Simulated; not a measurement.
# One shape, several levels: C2H2FI (SMILES FC=CI)

Wanted: a comparison of 6 runs (B2PLYP/def2-SVP, BHLYP/def2-SVP, PBE-QIDH/def2-SVP, r2SCAN0/def2-SVP, RPA@PBE0/def2-SVP, CCSD(T)/def2-SVP) of C2H2FI. 

Program for the calculation: unnamed code.

76 further runs of the same task are left out: 1 that didn't finish, 75 set aside as unsound or not needed. Runs told in other sessions of the task aren't counted.

## 1. The system as given

C2H2FI has 6 atoms, charge 0, and is taken as a singlet. SMILES: `FC=CI`. The C3–H6 distance was set to 1.404 Å, away from the relaxed value.

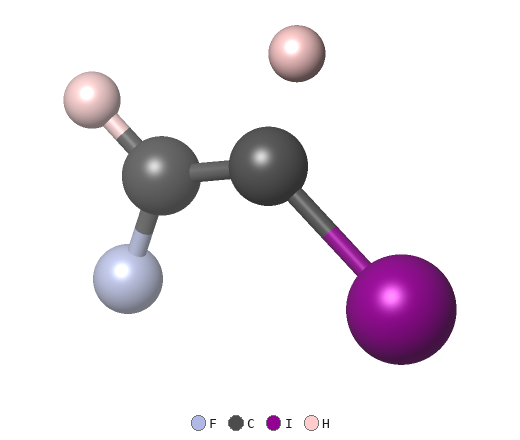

The structure, seen from a chosen angle (fluorine light blue, carbon dark grey, iodine purple, hydrogen pink).

## 2. The energy at B2PLYP/def2-SVP (core potential) (run 1)

Contents of input.yaml:

```yaml
crystal:
  periodic: [false, false, false]
  atoms:
    - symbol: F
      position_ang: [0.531705, -1.009077, -1.662186]
    - symbol: C
      position_ang: [0.613905, -0.224877, -0.594586]
    - symbol: C
      position_ang: [-0.398595, 0.010323, 0.217714]
    - symbol: I
      position_ang: [-2.279695, -0.797177, -0.029686]
    - symbol: H
      position_ang: [1.601405, 0.203323, -0.458786]
    - symbol: H
      position_ang: [-0.229200, 0.853400, 1.327300]
basis:
  gaussian:
    orbitals: def2-SVP
accuracy: high
magnetization:
  spin_polarized: false
  initial_magnetization: 0
hamiltonian:
  xc: {name: B2PLYP}
output:
  orbitals: {seedname: orbitals}
correlation:
  frozen_orbitals: {C: 1, F: 1, H: 0, I: 4}
```

Command:

```sh
$ dft run input.yaml --threads 1 --pin off --max-ram 2610MiB --events-out events.jsonl --progress --plain --runs-dir runs
```

Standard output:

```text
Warning: RAYON_NUM_THREADS=1 ignored (pool sized by the plan → 1); use --threads N
Functional definition: B2PLYP
  name "B2PLYP"
  parameter a = 0.53
  parameter c = 0.27
  exchange = (1 - a)*b88_x + a*exact_x
  correlation = (1 - c)*lyp_c + c*(mp2_os + mp2_ss)
1846 factors; integrals over basis functions are off by at most 3.6e-9 eV
mean field evaluation 1: about -12899.8878 eV, gradient 2.3e1 eV
mean field evaluation 2: about -12899.9643 eV, gradient 2.3e1 eV
mean field evaluation 4: about -12901.2180 eV, gradient 3.0e0 eV
mean field evaluation 8: about -12901.2436 eV, gradient 5.7e-2 eV
mean field evaluation 16: about -12901.2436 eV, gradient 1.5e-5 eV
mean field -12901.24356572 eV, -474.1119562632 hartree, gradient 6.4e-8 eV, S^2 0.000000; 0 other end points of the search recorded, 0 dependent functions left out
7 core orbitals not correlated: weight in the atoms' cores, before any rotation towards them, 1.000 or more for the frozen orbitals, at most 0.000 for the correlated occupied ones
reference -12901.24358711 eV, -474.1119570493 hartree; 17, 17 occupied and 54, 54 virtual orbitals, 1846 factors
second order -19.03055636 eV of doubles, -0.00000000 eV of singles
Total energy: -12906.38183732 eV, -474.3007842619 hartree
```

Wall time 8.1 s (1 thread of Arm Neoverse V2, shared host); peak memory 0.25 GiB.

## 3. The energy at BHLYP/def2-SVP (core potential) (run 2)

Contents of input.yaml:

```yaml
crystal:
  periodic: [false, false, false]
  atoms:
    - {symbol: F, position_ang: [0.531705, -1.009077, -1.662186]}
    - {symbol: C, position_ang: [0.613905, -0.224877, -0.594586]}
    - {symbol: C, position_ang: [-0.398595, 0.010323, 0.217714]}
    - {symbol: I, position_ang: [-2.279695, -0.797177, -0.029686]}
    - {symbol: H, position_ang: [1.601405, 0.203323, -0.458786]}
    - {symbol: H, position_ang: [-0.229200, 0.853400, 1.327300]}
basis:
  gaussian: {orbitals: def2-SVP}
hamiltonian: {xc: {name: BHLYP}}
accuracy: high
output: {orbitals: {seedname: orbitals}}
```

Command:

```sh
$ dft run input.yaml --threads 1 --pin off --max-ram 2610MiB --events-out events.jsonl --progress --plain --runs-dir runs
```

Standard output:

```text
Warning: RAYON_NUM_THREADS=1 ignored (pool sized by the plan → 1); use --threads N
Functional definition: BHLYP
  name "BHLYP"
  parameter a = 0.5
[... 1 set-up line as earlier in the session ...]
  correlation = lyp_c
1846 factors; integrals over basis functions are off by at most 3.6e-9 eV
mean field evaluation 1: about -12912.8837 eV, gradient 2.4e1 eV
mean field evaluation 2: about -12913.3433 eV, gradient 2.0e1 eV
mean field evaluation 4: about -12914.2775 eV, gradient 1.6e0 eV
mean field evaluation 8: about -12914.5987 eV, gradient 3.2e-1 eV
mean field evaluation 16: about -12914.5989 eV, gradient 8.1e-5 eV
mean field -12914.59890952 eV, -474.6027560955 hartree, gradient 3.2e-8 eV, S^2 0.000000; 0 other end points of the search recorded, 0 dependent functions left out
reference -12914.59893234 eV, -474.6027569339 hartree; 24, 24 occupied and 54, 54 virtual orbitals, 1846 factors
Total energy: -12914.59893234 eV, -474.6027569339 hartree
```

Run time: 6 s. Hardware: 1 thread of Arm Neoverse V2, shared host; peak memory 0.25 GiB.

Runs 3 to 4 aren't shown in full; the table further down has their settings and results.

## 4. The energy at RPA@PBE0/def2-SVP (core potential) (run 5)

Contents of job.yaml:

```yaml
basis:
  gaussian: {orbitals: def2-SVP}
crystal:
  periodic: [false, false, false]
  atoms:
    - symbol: F
      position_ang: [0.531705, -1.009077, -1.662186]
    - symbol: C
      position_ang: [0.613905, -0.224877, -0.594586]
    - symbol: C
      position_ang: [-0.398595, 0.010323, 0.217714]
    - symbol: I
      position_ang: [-2.279695, -0.797177, -0.029686]
    - symbol: H
      position_ang: [1.601405, 0.203323, -0.458786]
    - symbol: H
      position_ang: [-0.229200, 0.853400, 1.327300]
hamiltonian: {xc: pbe0}
correlation: {method: rpa, frozen_orbitals: {C: 1, F: 1, H: 0, I: 4}}
accuracy: high
```

Command:

```sh
$ dft run job.yaml --threads 1 --pin off --max-ram 2610MiB --events-out events.jsonl --progress --plain --runs-dir runs
```

Standard output:

```text
Warning: RAYON_NUM_THREADS=1 ignored (pool sized by the plan → 1); use --threads N
Functional definition: PBE0
  name "PBE0"
  parameter a = 0.25
  parameter kappa = 0.804
  parameter beta = 0.06672455060314922
  exchange = (1 - a)*pbe_x(kappa = kappa, mu = beta*pi^2/3) + a*exact_x
  correlation = pbe_c(beta = beta)
1846 factors; integrals over basis functions are off by at most 3.6e-9 eV
mean field evaluation 1: about -12911.0617 eV, gradient 3.1e1 eV
mean field evaluation 2: about -12911.2392 eV, gradient 3.1e1 eV
mean field evaluation 4: about -12913.5973 eV, gradient 6.6e0 eV
mean field evaluation 8: about -12913.7039 eV, gradient 5.9e-1 eV
mean field evaluation 16: about -12913.7048 eV, gradient 6.6e-5 eV
mean field -12913.70482382 eV, -474.5698990518 hartree, gradient 7.6e-8 eV, S^2 0.000000; 0 other end points of the search recorded, 0 dependent functions left out
7 core orbitals not correlated: weight in the atoms' cores, before any rotation towards them, 1.000 or more for the frozen orbitals, at most 0.000 for the correlated occupied ones
reference -12864.02603549 eV, -472.7442372541 hartree; 17, 17 occupied and 54, 54 virtual orbitals, 1846 factors
Total energy: -12885.66959617 eV, -473.5396234388 hartree
```

It took 9.9 s on 1 thread of Arm Neoverse V2, shared host; peak memory 0.34 GiB.

## 5. A single-point energy at CCSD(T)/def2-SVP (core potential) (run 6)

Contents of molecule.yaml:

```yaml
crystal:
  periodic: [false, false, false]
  atoms:
    - {symbol: F, position_ang: [0.531705, -1.009077, -1.662186]}
    - {symbol: C, position_ang: [0.613905, -0.224877, -0.594586]}
    - {symbol: C, position_ang: [-0.398595, 0.010323, 0.217714]}
    - {symbol: I, position_ang: [-2.279695, -0.797177, -0.029686]}
    - {symbol: H, position_ang: [1.601405, 0.203323, -0.458786]}
    - {symbol: H, position_ang: [-0.229200, 0.853400, 1.327300]}
basis:
  gaussian:
    orbitals: def2-SVP
magnetization:
  spin_polarized: false
  initial_magnetization: 0
correlation:
  method: ccsd_t
  frozen_orbitals: {C: 1, F: 1, H: 0, I: 4}
accuracy: high
scf:
  omitted_lower_state_checks: [cluster_reference, increment]
```

Command:

```sh
$ dft run molecule.yaml --threads 1 --pin off --max-ram 2610MiB --events-out events.jsonl --progress --plain --runs-dir runs
```

Standard output:

```text
Warning: RAYON_NUM_THREADS=1 ignored (pool sized by the plan → 1); use --threads N
[... 12 lines left out ...]
7 core orbitals not correlated: weight in the atoms' cores, before any rotation towards them, 1.000 or more for the frozen orbitals, at most 0.000 for the correlated occupied ones
[... 24 lines left out ...]
Total energy: -12881.28694740 eV, -473.3785640671 hartree
Checks for a lower state left out: cluster_reference, increment
```

Run time: 17 s. Hardware: 1 thread of Arm Neoverse V2, shared host; peak memory 0.44 GiB.

## 6. All runs side by side

```csv
run,level,frozen core orbitals,energy (Eh),HOMO energy (eV),LUMO energy (eV),HOMO–LUMO gap (eV),wall time
1,B2PLYP/def2-SVP (core potential),7,-474.300784,-7.86,0.65,8.51,8.1 s
2,BHLYP/def2-SVP (core potential),–,-474.602757,-7.95,0.32,8.27,6 s
3,PBE-QIDH/def2-SVP (core potential),7,-474.205903,-8.73,1.21,9.94,8.1 s
4,r2SCAN0/def2-SVP (core potential),–,-474.718543,-7.18,-0.62,6.56,13 s
5,RPA@PBE0/def2-SVP (core potential),7,-473.539623,–,–,–,9.9 s
6,CCSD(T)/def2-SVP (core potential),7,-473.378564,–,–,–,17 s
```

## 7. Summary of results

```
                                          quantity          value
                               run 6: total energy  -473.37856 Eh
run 6: correlation energy (7 core orbitals frozen)     -615.0 mEh
                             run 6: (T) correction     -18.33 mEh
                              run 6: T1 diagnostic          0.011
```

**Reading.** Over runs 1, 2, 3, 4 the HOMO–LUMO gap runs from 6.56 eV (r2SCAN0/def2-SVP) to 9.94 eV (PBE-QIDH/def2-SVP). A double hybrid's value is that of its SCF part. Totals of different functionals can't be ranked against each other. All runs together took 62 s, the longest 17 s.
